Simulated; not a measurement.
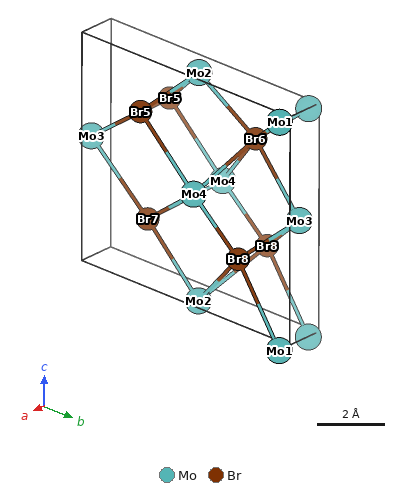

Fig. 1: The structure as given in the input (ball-and-stick view of the cell of the calculation, seen slightly off an axis; atoms are numbered from 1 in the order of the input). Near neighbours in the crystal (not all of them lie inside the picture): Mo has 6 Br at 2.32 to 3.14 Å; Br has 6 Mo at 2.32 to 3.14 Å.

## Geometry relaxation, with input and output: MoBr (part 1 of 3)

System: MoBr (P1, 8 atoms in the cell).
Method: DFT PBE, scalar-relativistic, plane waves, PAW.

The structure was made by swapping elements on the sites of another compound; it need not be a known phase. The run did not end well. It belongs to a series of runs on one base structure; here: rock salt type (Fm-3m, No. 225); cell x4, atoms moved at random (sigma 0.15 Å) and cell strained at random (1.5 %), then relaxed without symmetry. Figures and captions count atoms from 1; the log counts them from 0 in places.

## Output
```
Engine: dft, x86_64-unknown-linux-gnu
Pseudopotentials: kind: paw
Pseudopotential: Mo, paw, valence charge 14, recommended cutoff 420 eV (normal), Mo.paw
Pseudopotential: Br, paw, valence charge 7, recommended cutoff 420 eV (normal), Br.paw
Functional definition: PBE
  parameter kappa = 0.804
  parameter beta = 0.06672455060314922
  exchange = pbe_x(kappa = kappa, mu = beta*pi^2/3)
  correlation = pbe_c(beta = beta)
Crystal: 8 atoms, lattice volume = 172.016 Å³
Basis set: ecut = 420 eV, 3385 PW (Γ), exchange–correlation on 54×96×96 points (8 copies of the dense FFT grid, shifted against one another)
Bands: 59, of which v1, the nominal top of the filled ones, is band 42 counted from 1 (41 counted from 0)
Symmetry: 1 space group operations
Space group: P1 (ITA 1), of the structure as read, at distance tolerance 5.6e-5 Å
Magnetic group: BNS 1.1 (UNI 1), of the structure as read, at distance tolerance 5.6e-5 Å
k-points: 52 of 96 (time reversal used)
Non-local potential: Mo, projectors of the file, l = 0: 3, l = 1: 2, l = 2: 2, l = 3: 1
Non-local potential: Br, projectors of the file, l = 0: 2, l = 1: 2, l = 2: 2
PAW form: soft (Blöchl's): semilocal exchange-correlation on the pseudo side does not see the compensation charge
PAW one-centre angular grid: Mo, 590 points (default); XC on 64 Gauss nodes
PAW one-centre angular grid: Br, 110 points (default); XC on 64 Gauss nodes
Initial density: superposition of atomic densities (chi_scale 0.1, normalization cell, long waves kept (reshape's long-wave potential 0.02 eV rms))
Starting moments: Σ|m| = 13.04 μB on 4 of 8 sites
Initial wavefunctions: pseudopotential atomic-orbital guess
Functional: x = pbe(κ = 0.804, μ = 0.2195149727645171), c = pbe(β = 0.06672455060314922)
SCF iter   1: F=—  HF=-30945.131811 eV  |F-HF|=—  |Δ(HF+E_count)|=         —  Δρ=2.23e-2 (↑2.23e-2 ↓1.93e-2)  dr2=3.97e0  dr2_m=1.35e-1  M=11.883 μB ∫|m|=11.948 μB  β_m=0.30  ethr=3.10e-3  ⟨swp⟩=7.3  Hψ=25024  notcnv=0  defer=9
Mixer restart at iter 1: flushing history
preconditioner: auto → Kerker (q_TF=auto, 2.421 Å⁻¹)  [metal: Δε(μ)=0.002 eV  Ē_g=8.392 eV  σ=0.100 eV  W_gap=0.01  n_scr=36 (ndim 8)  ℏωp=20.4 eV  f_vac=0.000  D(μ)=8.43/eV (n_scr^D=80)]
spin=Collinear: Kerker preconditioning applied to the charge; magnetization (m = ρ↑ − ρ↓) channel mixes plain (no charge-response kernel on spin).
SCF iter   2: F=—  HF=-30945.000327 eV  |F-HF|=—  |Δ(HF+E_count)|=   1.31e-1  Δρ=1.58e-2 (↑1.58e-2 ↓1.42e-2)  dr2=2.15e0  dr2_m=8.24e-2  M=11.777 μB ∫|m|=11.842 μB  β_m=0.65  ethr=3.10e-3  ⟨swp⟩=2.0  Hψ=7964  notcnv=0  defer=57
SCF iter   3: F=—  HF=-30944.631870 eV  |F-HF|=—  |Δ(HF+E_count)|=   3.68e-1  Δρ=3.89e-3 (↑3.89e-3 ↓2.99e-3)  dr2=1.05e-1  dr2_m=9.45e-3  M=11.382 μB ∫|m|=11.451 μB  β_m=0.82  ethr=2.56e-3  ⟨swp⟩=2.1  Hψ=9717  notcnv=0  defer=497
SCF iter   4: F=—  HF=-30944.689874 eV  |F-HF|=—  |Δ(HF+E_count)|=         —  Δρ=4.71e-3 (↑4.71e-3 ↓4.37e-3)  dr2=2.03e-2  dr2_m=3.05e-2  M=10.674 μB ∫|m|=10.751 μB  β_m=0.82  ethr=1.25e-4  ⟨swp⟩=2.2  Hψ=9894  notcnv=0  defer=489
Mixer restart at iter 4: flushing history
SCF iter   5: F=—  HF=-30944.689478 eV  |F-HF|=—  |Δ(HF+E_count)|=   3.96e-4  Δρ=2.70e-3 (↑2.70e-3 ↓2.50e-3)  dr2=8.31e-3  dr2_m=9.81e-3  M=10.451 μB ∫|m|=10.524 μB  β_m=0.83  ethr=2.42e-5  ⟨swp⟩=2.1  Hψ=8661  notcnv=0  defer=493
SCF iter   6: F=—  HF=-30944.690895 eV  |F-HF|=—  |Δ(HF+E_count)|=   1.42e-3  Δρ=6.43e-4 (↑6.43e-4 ↓5.94e-4)  dr2=8.42e-4  dr2_m=4.99e-4  M=10.163 μB ∫|m|=10.232 μB  β_m=0.96  ethr=9.89e-6  ⟨swp⟩=2.0  Hψ=10411  notcnv=0  defer=499
SCF iter   7: F=—  HF=-30944.691187 eV  |F-HF|=—  |Δ(HF+E_count)|=   2.92e-4  Δρ=2.42e-4 (↑2.42e-4 ↓1.80e-4)  dr2=7.55e-5  dr2_m=5.59e-5  M=10.089 μB ∫|m|=10.156 μB  β_m=0.98  ethr=1.00e-6  ⟨swp⟩=2.0  Hψ=10446  notcnv=0  defer=499
SCF iter   8: F=—  HF=-30944.691265 eV  |F-HF|=—  |Δ(HF+E_count)|=   7.75e-5  Δρ=1.11e-4 (↑1.11e-4 ↓8.63e-5)  dr2=3.89e-5  dr2_m=1.19e-5  M=10.082 μB ∫|m|=10.150 μB  β_m=0.99  ethr=8.99e-8  ⟨swp⟩=2.0  Hψ=10255  notcnv=0  defer=499
SCF iter   9: F=—  HF=-30944.691276 eV  |F-HF|=—  |Δ(HF+E_count)|=   1.08e-5  Δρ=5.90e-5 (↑5.90e-5 ↓5.19e-5)  dr2=9.58e-6  dr2_m=4.09e-6  M=10.080 μB ∫|m|=10.147 μB  β_m=0.99  ethr=4.63e-8  ⟨swp⟩=2.0  Hψ=9114  notcnv=0  defer=499
SCF iter  10: F=—  HF=-30944.691278 eV  |F-HF|=—  |Δ(HF+E_count)|=   2.47e-6  Δρ=3.32e-5 (↑1.92e-5 ↓3.32e-5)  dr2=5.21e-6  dr2_m=7.59e-7  M=10.077 μB ∫|m|=10.145 μB  β_m=1.00  ethr=1.14e-8  ⟨swp⟩=2.0  Hψ=10426  notcnv=0  defer=499
SCF iter  11: F=—  HF=-30944.691279 eV  |F-HF|=—  |Δ(HF+E_count)|=   7.85e-7  Δρ=1.23e-5 (↑9.25e-6 ↓1.23e-5)  dr2=7.67e-7  dr2_m=1.30e-7  M=10.079 μB ∫|m|=10.147 μB  β_m=1.00  ethr=6.20e-9  ⟨swp⟩=2.0  Hψ=7450  notcnv=0  defer=499
SCF iter  12: F=—  HF=-30944.691279 eV  |F-HF|=—  |Δ(HF+E_count)|=   2.93e-8  Δρ=3.81e-6 (↑2.88e-6 ↓3.81e-6)  dr2=9.90e-8  dr2_m=9.65e-9  M=10.079 μB ∫|m|=10.147 μB  β_m=1.00  ethr=9.14e-10  ⟨swp⟩=2.0  Hψ=8332  notcnv=0  defer=499
SCF iter  13: F=-30944.691279 eV  HF=-30944.691279 eV  |F-HF|=5.03e-8  |Δ(HF+E_count)|=   1.22e-8  Δρ=1.92e-6 (↑1.92e-6 ↓1.42e-6)  dr2=5.59e-8  dr2_m=3.59e-10  M=10.079 μB ∫|m|=10.147 μB  ethr=1.18e-10  ⟨swp⟩=10.1  Hψ=25700  notcnv=0
SCF 1 converged in 13 iterations: F = -30944.691279 eV  dr2 = 5.59e-8
  greatest PAW one-centre occupation: 0.999 electrons in one spin orbital (limit 2), on the Mo atom at site 2 (counted from 0), in its partial waves of l = 0
relax step   1: F+E_penalty+E_count = -30944.69127894 eV  Δ(F+E_penalty+E_count) = +0.000e0 eV  max|allowed force component| = 2.105e0 eV/Å  Δτ_max = 0.0000 Å  P = +2.372 GPa  Ω = 172.016 Å³  (13 SCF iters, dr2 threshold 1.00e-7 eV, accepted)
Crystal: 8 atoms, lattice volume = 170.101 Å³
Basis set: ecut = 420 eV, 3347 PW (Γ), exchange–correlation on 54×96×96 points (8 copies of the dense FFT grid, shifted against one another)
Initial density: handed on by an earlier stage of this run
Starting moments: Σ|m| = 13.04 μB on 4 of 8 sites; this step starts from the density that it was given
Initial wavefunctions: those handed on with the density
iter 1 solved again at ethr=7.75e-4 eV; its pass at ethr=3.10e-3 eV (dr2=6.51e-1 eV) is discarded
```

The PBE cell relaxation behind this (8 atoms in its input) was stopped at its time limit after 14 min of wall time on one thread of AMD EPYC 7R43 (Zen 3), with a peak memory of 0.92 GiB. Launch command: `dft run input.yaml --threads 1 --pin off --max-ram 2560MiB --backend cpu --events-out ev --progress --plain --runs-dir out`. The host was shared, so the time is rough. The program was a development build.
